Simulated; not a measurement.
# TaNH$_{2}$OF$_{2}$: one change and its effect

System: TaNH$_{2}$OF$_{2}$, SMILES [NH]=[Ta]([OH])([F])[F].
Method of the first run: RKS wB97M-V/def2-SVP.

The geometry comes from this level: PBE0-D4/def2-TZVP. Text and figures count atoms from 1; the logs count them from 0 in places.

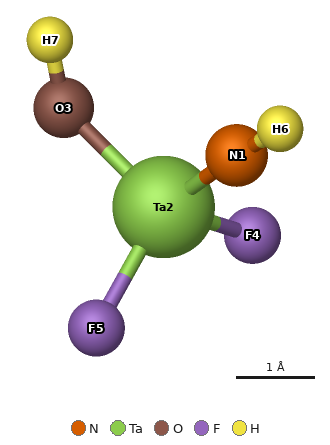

**Figure 1.** The structure as given in the input (ball-and-stick view, seen at a tilt; atoms are numbered from 1 in the order of the input). Sticks mark near contacts.

**Input file, the first run**
```yaml
crystal:
  periodic: [false, false, false]
  atoms:
    - {symbol: N, position_ang: [-0.798624, 1.006377, 0.617637]}
    - {symbol: Ta, position_ang: [-0.071662, -0.127766, -0.512532]}
    - {symbol: O, position_ang: [1.289916, -1.087510, 0.388193]}
    - {symbol: F, position_ang: [-1.392527, -1.326980, -1.116087]}
    - {symbol: F, position_ang: [0.679544, 0.831093, -1.948979]}
    - {symbol: H, position_ang: [-1.240547, 1.667876, 1.232171]}
    - {symbol: H, position_ang: [1.595201, -1.031188, 1.293896]}
basis:
  gaussian: {orbitals: def2-SVP}
hamiltonian: {xc: {name: wB97M-V}}
output: {orbitals: {seedname: orbitals}}
```

Hardware: 4 CPU threads, shared host.

**Output (the first run)**
```
Functional definition: wB97M-V
  parameter omega = 0.3/bohr
  parameter cx = 0.15
  parameter cx01 = 1.007
  parameter cx10 = 0.259
  parameter css00 = 0.443
  parameter css04 = -1.437
  parameter css10 = -4.535
  parameter css20 = -3.390
  parameter css43 = 4.278
  parameter cos00 = 1.000
  parameter cos10 = 1.358
  parameter cos20 = 2.924
  parameter cos21 = -8.812
  parameter cos60 = -1.390
  parameter cos61 = 9.142
  parameter b = 6.0
  parameter c = 0.01
  gx(w, u) = 1 - cx + cx01*u + cx10*w
  gss(w, u) = css00 + css04*u^4 + css10*w + css20*w^2 + css43*w^4*u^3
  gos(w, u) = cos00 + cos10*w + (cos20 + cos21*u)*w^2 + (cos60 + cos61*u)*w^6
  exchange = spin_sum(e_x_unif_sr(omega)*gx(b97_w, b97_u_x)) + cx*exact_x_sr(omega) + exact_x_lr(omega)
  correlation = spin_sum(e_c_pw_mod_same_spin*gss(b97_w, b97_u_same))
      + integral(e_c_pw_mod_opposite_spin*gos(b97_w_opposite, b97_u_opposite)) + vv10(b, c)
1031 factors; their error is unknown
216 factors; integrals over basis functions are off by at most 1.8e-5 eV
mean field evaluation 1: about -10535.7905 eV, gradient 8.3e1 eV
mean field evaluation 2: about -10510.3959 eV, gradient 1.4e2 eV
mean field evaluation 4: about -10548.9727 eV, gradient 7.3e0 eV
mean field evaluation 8: about -10549.0691 eV, gradient 1.0e-1 eV
mean field evaluation 16: about -10549.1283 eV, gradient 1.1e-4 eV
mean field -10549.12826184 eV, -387.6733131668 hartree, gradient 2.7e-5 eV, S^2 0.000000; 0 other end points of the search recorded, 0 dependent functions left out
reference -10549.12833504 eV, -387.6733158569 hartree; 24, 24 occupied and 74, 74 virtual orbitals, 1031 factors
Total energy: -10549.12833504 eV, -387.6733158569 hartree
```

The input of the second run differs as follows (lines with − go, lines with + come):
```diff
-  gaussian: {orbitals: def2-SVP}
+  gaussian: {orbitals: "def2-QZVPP.json"}
```

What does this change do to the results?

The total energy of the second run is 286.0 kcal/mol lower, which measures the change of settings and not a stability. The HOMO goes from −10.48 to −10.55 eV. The LUMO goes from 1.06 to 0.42 eV. The basis functions go from 98 to 369.

**Output (the second run)**
```
Functional definition: wB97M-V
  parameter omega = 0.3/bohr
  parameter cx = 0.15
  parameter cx01 = 1.007
  parameter cx10 = 0.259
  parameter css00 = 0.443
  parameter css04 = -1.437
  parameter css10 = -4.535
  parameter css20 = -3.390
  parameter css43 = 4.278
  parameter cos00 = 1.000
  parameter cos10 = 1.358
  parameter cos20 = 2.924
  parameter cos21 = -8.812
  parameter cos60 = -1.390
  parameter cos61 = 9.142
  parameter b = 6.0
  parameter c = 0.01
  gx(w, u) = 1 - cx + cx01*u + cx10*w
  gss(w, u) = css00 + css04*u^4 + css10*w + css20*w^2 + css43*w^4*u^3
  gos(w, u) = cos00 + cos10*w + (cos20 + cos21*u)*w^2 + (cos60 + cos61*u)*w^6
  exchange = spin_sum(e_x_unif_sr(omega)*gx(b97_w, b97_u_x)) + cx*exact_x_sr(omega) + exact_x_lr(omega)
  correlation = spin_sum(e_c_pw_mod_same_spin*gss(b97_w, b97_u_same))
      + integral(e_c_pw_mod_opposite_spin*gos(b97_w_opposite, b97_u_opposite)) + vv10(b, c)
1268 factors; their error is unknown
284 factors; integrals over basis functions are off by at most 8.4e-6 eV
mean field evaluation 1: about -10546.3036 eV, gradient 9.4e1 eV
mean field evaluation 2: about -10515.3637 eV, gradient 1.6e2 eV
mean field evaluation 4: about -10561.3885 eV, gradient 8.9e0 eV
mean field evaluation 8: about -10561.5221 eV, gradient 2.0e-1 eV
mean field evaluation 16: about -10561.5308 eV, gradient 2.5e-4 eV
mean field -10561.53080183 eV, -388.1290981045 hartree, gradient 8.6e-5 eV, S^2 0.000000; 0 other end points of the search recorded, 0 dependent functions left out
reference -10561.53085885 eV, -388.1291001999 hartree; 24, 24 occupied and 345, 345 virtual orbitals, 1268 factors
Total energy: -10561.53085885 eV, -388.1291001999 hartree
```

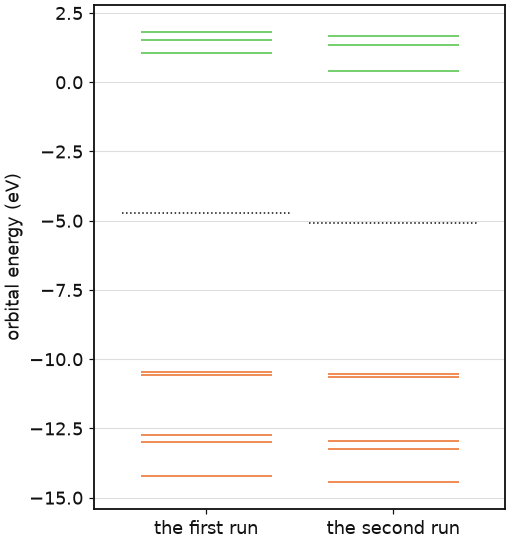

**Figure 2.** The five highest filled and three lowest empty orbital energies of the two runs; the dotted lines part filled from empty levels. The HOMO–LUMO gap is 11.54 eV in the first run and 10.97 eV in the second run.

**The two runs side by side**

```tsv
quantity	the first run	the second run
outcome	converged	converged
total energy (hartree)	−387.673316	−388.129100
HOMO (eV)	−10.48	−10.55
LUMO (eV)	1.06	0.42
basis functions	98	369
wall time (shared host)	5 s	15 s
```
